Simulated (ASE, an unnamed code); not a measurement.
# Localised basis functions on CdS(110) slab, H on both faces (150 atoms)

Wanted: errors and times of a linear-scaling basis for CdS(110) slab, H on both faces (150 atoms). A setting counts as converged where the r.m.s. difference of forces stays under 1 % of the r.m.s. force.

Program: the unnamed code. Level of theory: Kohn-Sham DFT, PBE, PAW (set soft_2), plane waves. Results are calculated unless marked as measured.

## 1. The structure

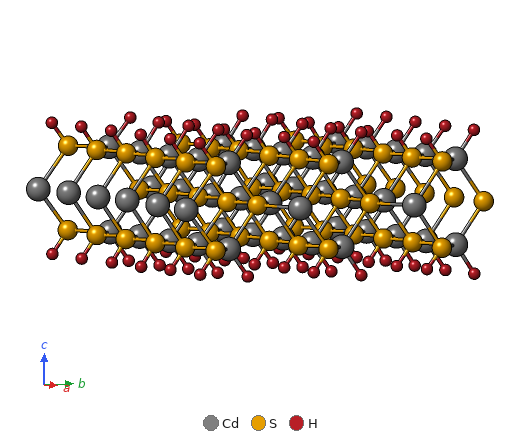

Start, viewed from the side, with the c axis up; cadmium grey, sulfur orange, hydrogen red. Some periodic images of atoms are drawn too.

The cell holds 150 atoms: 45 Cd, 45 S and 60 H. Its edges and angles: a = 20.570 Å, b = 17.454 Å, c = 18.890 Å, α = 90.0°, β = 90.0°, γ = 90.0°. It derives from CdS (zinc-blende). Zinc-blende CdS (a = 5.818 Å), (110) slab of 3 atomic planes, 5 x 3 surface cells, H on the broken bonds of both faces, 12 Å of vacuum; displaced by a Gaussian of 0.02 Å. Regions: slab, 90 atoms (45 Cd and 45 S); hydrogen, 60 atoms (60 H). Vacuum lies along c.

Before any run, some limits are plain. Caps of real hydrogen don't mimic the fractional bonds of a polar compound, so surface states and strained caps may belong to the model. Beside vacuum, support functions can miss their usual error bounds without a warning. Only the Γ point is sampled, in a cell whose shortest periodic width is 17 Å.

## 2. Plane-wave single point

The first run fixes the reference, at a cutoff of 420 eV.

Contents of input.yaml:

```yaml
crystal:
  lattice:
    - [20.56974, 0.0, 0.0]
    - [0.0, 17.454, 0.0]
    - [0.0, 0.0, 18.89004]
  atoms:
    - { symbol: Cd, position: [0.89885, 0.18151, 0.39039] }
    - { symbol: S, position: [0.00035, 0.09863, 0.3929] }
    - { symbol: Cd, position: [0.00013, 0.01224, 0.49876] }
    - { symbol: S, position: [0.90043, 0.26482, 0.50109] }
    - { symbol: Cd, position: [0.90053, 0.18002, 0.61035] }
    - { symbol: S, position: [0.00163, 0.09915, 0.60813] }
    - { symbol: Cd, position: [0.10062, 0.17964, 0.39181] }
    - { symbol: S, position: [0.19988, 0.09707, 0.39088] }
    - { symbol: Cd, position: [0.20082, 0.01407, 0.50027] }
    - { symbol: S, position: [0.09969, 0.26492, 0.49868] }
    - { symbol: Cd, position: [0.09719, 0.1781, 0.60936] }
    - { symbol: S, position: [0.19836, 0.09758, 0.60771] }
    - { symbol: Cd, position: [0.89824, 0.51489, 0.39076] }
    - { symbol: S, position: [0.99972, 0.43072, 0.39183] }
    - { symbol: Cd, position: [0.99988, 0.34752, 0.49717] }
    - { symbol: S, position: [0.89751, 0.59755, 0.50043] }
    - { symbol: Cd, position: [0.90021, 0.51244, 0.60723] }
    - { symbol: S, position: [0.00051, 0.43062, 0.60818] }
    - { symbol: Cd, position: [0.30072, 0.17919, 0.39095] }
    - { symbol: S, position: [0.39941, 0.09559, 0.39104] }
    - { symbol: Cd, position: [0.39961, 0.01407, 0.49956] }
    - { symbol: S, position: [0.3013, 0.26433, 0.50059] }
    - { symbol: Cd, position: [0.29961, 0.18172, 0.60566] }
    - { symbol: S, position: [0.39902, 0.09741, 0.60954] }
    - { symbol: Cd, position: [0.09986, 0.51319, 0.39212] }
    - { symbol: S, position: [0.19938, 0.4289, 0.39132] }
    - { symbol: Cd, position: [0.19971, 0.34671, 0.49927] }
    - { symbol: S, position: [0.09984, 0.59645, 0.49833] }
    - { symbol: Cd, position: [0.10169, 0.51487, 0.60806] }
    - { symbol: S, position: [0.1993, 0.43243, 0.607] }
    - { symbol: Cd, position: [0.90166, 0.84747, 0.39065] }
    - { symbol: S, position: [0.0001, 0.76381, 0.38923] }
    [... 112 atom lines left out ...]
    - { symbol: H, position: [0.4995, 0.90343, 0.68198] }
    - { symbol: H, position: [0.59916, 0.72011, 0.66656] }
    - { symbol: H, position: [0.70052, 0.90431, 0.31467] }
    - { symbol: H, position: [0.79886, 0.71863, 0.33301] }
    - { symbol: H, position: [0.70219, 0.90266, 0.68241] }
    - { symbol: H, position: [0.7978, 0.72023, 0.666] }
kpoints:
  mp_grid: { grid: [1, 1, 1] }
hamiltonian:
  xc: pbe
scf:
  occupations: { method: fermi_dirac, width: 0.025 }
output:
  forces: true
  populations: true
  dos:
    method: { smearing: { sigma: 0.08 } }
    de: 0.1
    projected:
      site_lists:
        Cd: [Cd]
        H: [H]
        S: [S]
        hydrogen: [90, 91, 92, 93, 94, 95, 96, 97, 98, 99, 100, 101, 102, 103, 104, 105, 106, 107, 108, 109, 110, 111, 112, 113, 114, 115, 116, 117, 118, 119, 120, 121, 122, 123, 124, 125, 126, 127, 128, 129, 130, 131, 132, 133, 134, 135, 136, 137, 138, 139, 140, 141, 142, 143, 144, 145, 146, 147, 148, 149]
  eigenvalues: true
```

Launch:

```bash
> dft run input.yaml --threads 32 --pin off --max-ram 92160MiB --backend cuda --events-out ev --progress --plain --runs-dir out --max-vram 78GiB
```

Numbers of over 12 decimals in the logs are rounded to 6 here.

Log:

```text
Engine: dft, aarch64-unknown-linux-gnu
Pseudopotentials: kind: paw
Pseudopotential: Cd, paw, valence charge 20, recommended cutoff 420 eV (normal), Cd.paw
Pseudopotential: S, paw, valence charge 6, recommended cutoff 420 eV (normal), S.paw
Pseudopotential: H, paw, valence charge 1, recommended cutoff 420 eV (normal), H.paw
[... 5 lines on functional and potentials left out ...]
device memory: the entry about to start is reckoned to put 13.5 GiB on a device that reports 157.4 GiB free (of which the cap on the GPU budget leaves the run 78.0 GiB)
GPU FFT provider: cuFFT
GPU libraries: cuBLAS 13.8.1, cuFFT 12.4.0, cuSOLVER 12.3.2
GPU matrix products: emulated (plane waves: as basis.precision tells), large ones in fixed point in workspaces of 1.00 GiB
Crystal: 150 atoms, lattice volume = 6781.982 Å³
Basis set: ecut = 420 eV, 132521 PW (Γ), exchange–correlation on 288×240×256 points (8 copies of the dense FFT grid, shifted against one another)
Bands: 765, of which v1, the nominal top of the filled ones, is band 615 counted from 1 (614 counted from 0)
Symmetry: 1 space group operations
Space group: P1 (ITA 1), of the structure as read, at distance tolerance 1.9e-4 Å
k-points: 1
[... 7 lines on functional and potentials left out ...]
Initial density: superposition of atomic densities (neutral atoms: chi_scale 0, normalization atom), corrected by the library's trained network
Initial wavefunctions: pseudopotential atomic-orbital guess
GPU buffer pool allocated for 2211840 grid points (all kernels)
GPU transforms: local potential and band sums: pruned to the plane-wave sphere, on 144×120×125
Functional: x = pbe(κ = 0.804, μ = 0.219515), c = pbe(β = 0.066725)
SCF iter   1: F=—  HF=-413008.285436 eV  |F-HF|=—  |Δ(HF+E_count)|=         —  Δρ=1.86e-3  dr2=4.65e-1  ethr=1.77e-3  ⟨swp⟩=7.0  Hψ=3193  notcnv=0  defer=113
preconditioner: auto → Resta (q_TF=auto, 2.053 Å⁻¹)  ε∞=2.4  [insulator: Δε(μ)=2.111 eV  Ē_g=11.271 eV  σ=0.025 eV  W_gap=1.00  n_scr=986 (ndim 8)  ℏωp=13.3 eV  f_vac=0.579  D(μ)=0.00/eV (n_scr^D=0)  ε∞_Penn≈2.4  vacuum switching on, ρ_ref=9.2e-3 e/Å³]
SCF iter   2: F=—  HF=-413008.190140 eV  |F-HF|=—  |Δ(HF+E_count)|=   9.53e-2  Δρ=8.67e-4  dr2=7.70e-2  ethr=3.78e-5  ⟨swp⟩=4.0  Hψ=1361  notcnv=0  defer=145
SCF iter   3: F=—  HF=-413008.225227 eV  |F-HF|=—  |Δ(HF+E_count)|=   3.51e-2  Δρ=3.43e-4  dr2=1.07e-2  ethr=6.26e-6  ⟨swp⟩=2.0  Hψ=1030  notcnv=0  defer=145
SCF iter   4: F=—  HF=-413008.246553 eV  |F-HF|=—  |Δ(HF+E_count)|=   2.13e-2  Δρ=1.06e-4  dr2=9.45e-4  ethr=8.73e-7  ⟨swp⟩=2.0  Hψ=1025  notcnv=0  defer=145
SCF iter   5: F=—  HF=-413008.212865 eV  |F-HF|=—  |Δ(HF+E_count)|=   3.37e-2  Δρ=3.25e-5  dr2=7.86e-5  ethr=7.69e-8  ⟨swp⟩=2.0  Hψ=1006  notcnv=0  defer=145
SCF iter   6: F=—  HF=-413008.259774 eV  |F-HF|=—  |Δ(HF+E_count)|=   4.69e-2  Δρ=1.14e-5  dr2=1.04e-5  ethr=6.39e-9  ⟨swp⟩=2.0  Hψ=1055  notcnv=0  defer=145
SCF iter   7: F=—  HF=-413008.259785 eV  |F-HF|=—  |Δ(HF+E_count)|=   1.13e-5  Δρ=3.34e-6  dr2=8.52e-7  ethr=8.49e-10  ⟨swp⟩=2.0  Hψ=1145  notcnv=0  defer=145
SCF iter   8: F=—  HF=-413008.259787 eV  |F-HF|=—  |Δ(HF+E_count)|=   1.59e-6  Δρ=1.39e-6  dr2=2.05e-7  ethr=8.13e-12  ⟨swp⟩=23.0  Hψ=5367  notcnv=0
SCF iter   9: F=-413008.259787 eV  HF=-413008.259787 eV  |F-HF|=1.69e-8  |Δ(HF+E_count)|=   1.88e-8  Δρ=2.77e-7  dr2=6.09e-9  ethr=8.13e-12  ⟨swp⟩=4.0  Hψ=2338  notcnv=0
SCF 1 converged in 9 iterations: F = -413008.259787 eV  dr2 = 6.09e-9
  greatest PAW one-centre occupation: 1.000 electrons in one spin orbital (limit 2), on the Cd atom at site 4 (counted from 0), in its partial waves of l = 0
SCF converged after 9 iterations
Free energy (F): -413008.259787 eV
Harris-Foulkes:  -413008.259787 eV  (|F-HF|=1.69e-8)
Internal energy: -413008.259787 eV  (E = F + TS)
E sigma→0 (E₀):  -413008.259787 eV
Fermi energy:    -0.261252 eV
--- Per-component energies (eV) ---
  E_band       = -33260.008370
  E_kinetic    = 28355.378239
  E_local      = -719114.578046  (includes V_loc(G=0)·N_el)
  E_nonlocal   = 2858.187989
  E_hartree    = 346881.196525
  E_xc         = -12860.063122
  E_vxc        = -14598.590350  (∫ρ·V_xc dr)
  E_paw        = -210769.898008  (= ΣΔE_a)
  E_vpaw       = -24522.750543  (= ΣTr[D̂ρ^β])
  E_aug_tail   = -0.068324  (compensation charges beyond the density's cutoff)
  E_ewald      = 151641.584959
  E_smearing   = -0.000000  (= −TS)
  E_closure    = 0.000000  (closes the sum)
  Σ components = -413008.259787   (vs F -413008.259787, Δ=0.00e0)
--- Forces (eV/Å), atoms counted from 1 ---
[... 150 lines of forces left out ...]
  max |Σ_I F_I| component: 7.79e-5 eV/Å
--- Band table (eV) ---
[... left out ...]
--- Löwdin populations: 150 sites ---
  site symbol       q [e]
[... 150 lines, one an atom, left out ...]
  spilling = 0.009194 (of n_electrons = 1230.000000)
```

The job ended after 3.8 s (1 × NVIDIA GB200 with 32 threads of Arm Neoverse V2, shared host; peak memory 2.1 GiB; 14 s of CPU time).

In the SCF lines HF is the Harris–Foulkes energy and dr2 the Hartree energy of the density residual, in eV; the loop may stop once dr2 is under the threshold and the program's other checks hold. Hψ counts applications of the Hamiltonian.

That memory is the host's; the program planned up to 13.5 GiB on the GPU. Forces of this run were stored rounded, and per-atom blocks of the log weren't kept.

Read from the output:

```yaml
free_energy: -413008.2598 eV
free_energy_per_atom: -2753.3884 eV/atom
scf_cycles: 9
r_m_s_force_component: 0.5687 eV/Å
longest_force: 2.814 eV/Å
fermi_energy: -0.2613 eV
spacing_of_highest_filled_and_lowest_empty_level: 2.05 eV
spilling_of_the_projection: 0.009194
```

Length of the force by element:

```tsv
element	coordination	atoms	mean length of the force (eV/Å)	spread	least	most
Cd	all	45	1.03	0.367	0.432	1.93
H	all	60	0.628	0.543	0.0456	2.77
S	all	45	0.884	0.579	0.286	2.81
```

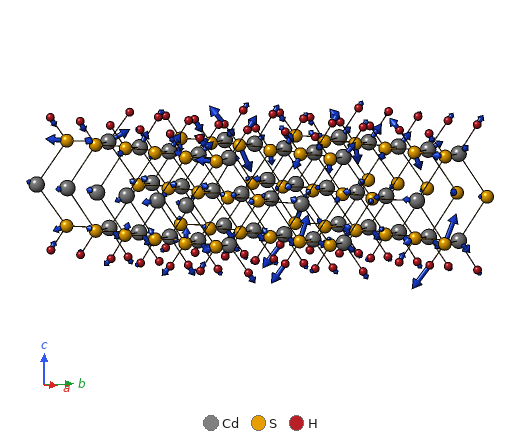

Forces as arrows; the longest in the cell is 2.81 eV/Å. Some periodic images of atoms are drawn too.

Löwdin charges by element (they lack the spilled electrons, 0.075 e an atom on average):

```tsv
element	coordination	atoms	mean charge (e)	spread	least	most
Cd	all	45	1.24	0.0339	1.20	1.29
H	all	60	-0.147	0.351	-0.507	0.207
S	all	45	-0.788	0.229	-1.12	-0.609
```

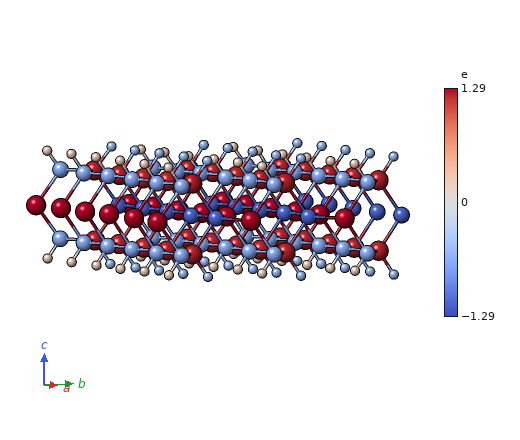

Atoms coloured by Löwdin charge. Some periodic images of atoms are drawn too.

By region:

```tsv
region	atoms	mean length of the force (eV/Å)
slab	90	0.958
hydrogen	60	0.628
```

Density of states as counts of states in windows of 1 eV (from the Fermi level), total and some projections:

```tsv
from (eV)	to (eV)	total	Cd d	S p	H s	Cd s	S s
-14	-13	30.0	2.5	0.0	0.0	2.4	24.9
-13	-10	0.0	0.0	0.0	0.0	0.0	0.0
-10	-9	142.4	131.5	8.6	1.1	0.4	0.4
-9	-8	307.6	286.0	12.9	5.3	1.3	1.3
-8	-7	11.9	1.9	6.0	1.8	1.6	0.4
-7	-6	48.1	7.8	23.6	7.7	4.9	3.0
-6	-5	49.2	2.8	30.2	2.0	12.0	1.6
-5	-4	31.1	2.3	19.2	2.7	4.3	1.7
-4	-3	83.7	5.3	69.7	2.7	2.2	0.9
-3	-2	44.8	3.1	37.8	1.7	0.6	0.2
-2	-1	60.4	3.3	16.3	33.7	3.6	0.5
-1	0	0.8	0.0	0.2	0.5	0.0	0.0
0	1	1.2	0.0	0.1	0.3	0.5	0.2
1	2	20.9	0.0	3.0	3.9	7.2	2.7
2	3	60.6	0.1	9.6	10.2	15.2	3.1
3	4	78.6	0.2	14.6	14.0	12.0	1.6
```

The curve was stored every 0.100 eV, coarse against its broadening of 0.08 eV, so these counts are rough.

Between -26 and -14 eV lie 60 more states.

The stored curve holds about 870 of the 1230 electrons; the rest, give or take the few that broadening carries across the Fermi level, lie in deeper levels below its range.

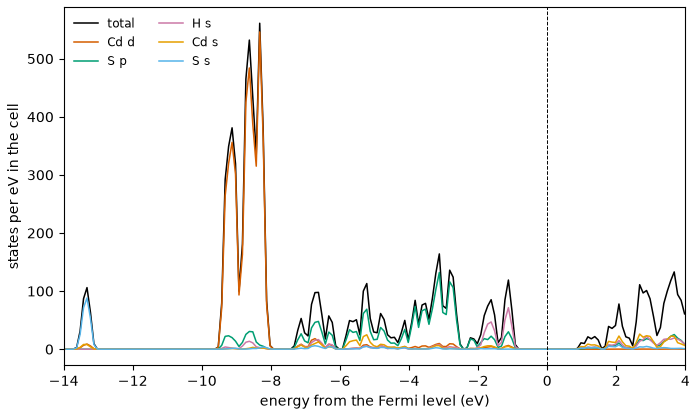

Total and projected density of states, with the broadening of the input.

Not all projections were asked for or kept, so they needn't add up to the total.

The levels nearest the highest filled one (over half full), pooled over k-points and spins:

```tsv
level less the highest filled one (eV)	occupation
-0.0729	2
-0.0473	2
-0.0319	2
-0.0073	2
-0.0016	2
0	2
2.05	0
2.24	0
2.27	0
2.45	0
2.46	0
2.83	0
```

Mean Löwdin charges: Cd +1.24, H -0.15, S -0.79 e (they miss 0.92 % of the electrons, so they add up to more than the cell's charge).

## 3. Local order

These statistics describe the geometry on which the runs were made.

Normalised to the volume that the atoms fill. g(r), total and by pair (bins of 0.2 Å):

```tsv
r (Å)	total	H-H	H-Cd	H-S	Cd-Cd	Cd-S	S-S
1.20	0.21	0.00	0.00	0.88	0.00	0.00	0.00
1.40	1.69	0.00	0.00	7.03	0.00	0.00	0.00
1.60	0.41	0.00	1.71	0.00	0.00	0.00	0.00
1.80	0.76	0.00	3.17	0.00	0.00	0.00	0.00
2.00	0.00	0.00	0.00	0.00	0.00	0.00	0.00
2.20	0.00	0.00	0.00	0.00	0.00	0.00	0.00
2.40	0.64	0.00	0.00	0.00	0.00	3.52	0.00
2.60	2.07	0.00	0.00	0.00	0.00	11.49	0.00
2.80	0.00	0.00	0.00	0.00	0.00	0.00	0.00
3.00	0.00	0.00	0.00	0.00	0.00	0.00	0.00
3.20	1.02	0.27	4.07	0.00	0.00	0.00	0.00
3.40	1.20	3.57	0.04	2.58	0.00	0.00	0.00
3.60	0.23	0.00	0.00	0.95	0.00	0.00	0.00
3.80	0.47	2.93	0.00	0.00	0.00	0.00	0.00
4.00	1.06	0.94	0.00	0.00	4.96	0.00	5.20
4.20	2.52	1.58	1.04	2.06	8.50	0.00	8.30
4.40	1.39	0.00	3.17	2.60	0.00	0.00	0.00
4.60	0.05	0.00	0.21	0.00	0.00	0.00	0.00
4.80	1.61	0.00	0.00	0.00	0.00	8.89	0.00
5.00	0.15	0.00	0.55	0.00	0.00	0.08	0.00
5.20	0.69	0.00	1.06	1.84	0.00	0.00	0.00
5.40	0.29	0.00	0.00	1.22	0.00	0.00	0.00
5.60	0.33	0.00	1.37	0.00	0.00	0.00	0.00
5.80	0.71	1.27	0.00	0.00	2.80	0.00	2.81
6.00	0.28	0.00	1.17	0.00	0.00	0.00	0.00
6.20	0.10	0.11	0.01	0.02	0.00	0.43	0.00
6.40	1.05	0.16	0.34	1.04	0.00	3.83	0.00
6.60	0.76	0.32	1.57	1.39	0.00	0.00	0.00
```

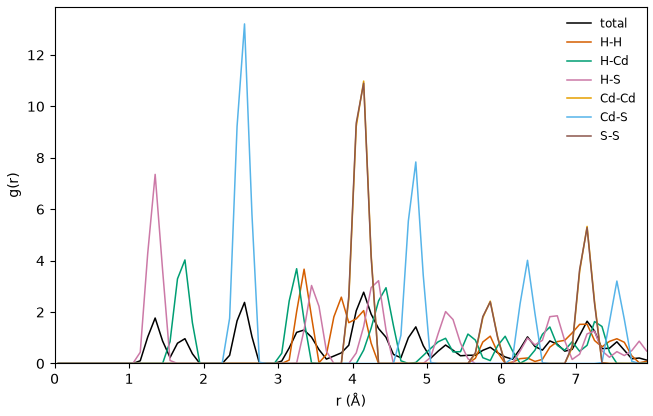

Pair distribution functions, lightly smoothed.

Bonds by pair of elements; cutoffs follow the first minimum of g(r), held within bounds set by covalent radii, and pairs that aren't listed don't count as bonded:

```tsv
pair A-B	cutoff (Å)	bonds	mean length (Å)	spread (Å)	shortest (Å)	B about A	A about B
H-Cd	2.12	30	1.71	0.032	1.63	0.5	0.667
H-S	1.7	30	1.34	0.036	1.26	0.5	0.667
Cd-S	2.98	150	2.52	0.03	2.40	3.33	3.33
```

How many atoms have how many bonded neighbours:

```tsv
element	mean	1	4
Cd	4	0	45
H	1	60	0
S	4	0	45
```

Bond angles (no mean is given where the spread exceeds 20°):

```tsv
angle	count	mean (°)	spread (°)
Cd-S-Cd	180	110	1.1
S-Cd-S	180	110	1.1
Cd-S-H	90	110	1.4
H-Cd-S	90	109	1.4
```

First main peaks of g(r), for some of the pairs, lie near 3.34 Å (H-H), 1.71 Å (H-Cd), 1.34 Å (H-S), 4.11 Å (Cd-Cd), 2.52 Å (Cd-S) and 4.11 Å (S-S). Counting bonds as in the table, all Cd atoms have 4, all H atoms have 1 and all S atoms have 4 bonded neighbours. The Cd-S-Cd angle averages 110° with a spread of 1.1°.

(Continued in part 2 of 2.)

[Logs are printed without paths, hosts, clocks, repeated set-up lines and the standing remarks that a program may print on its own settings, such as how far it seeks lower states.]

[Hosts, paths, dates, database ids (printed as entryN), source tags and the programs' standing remarks are cut or masked in the printed files.]
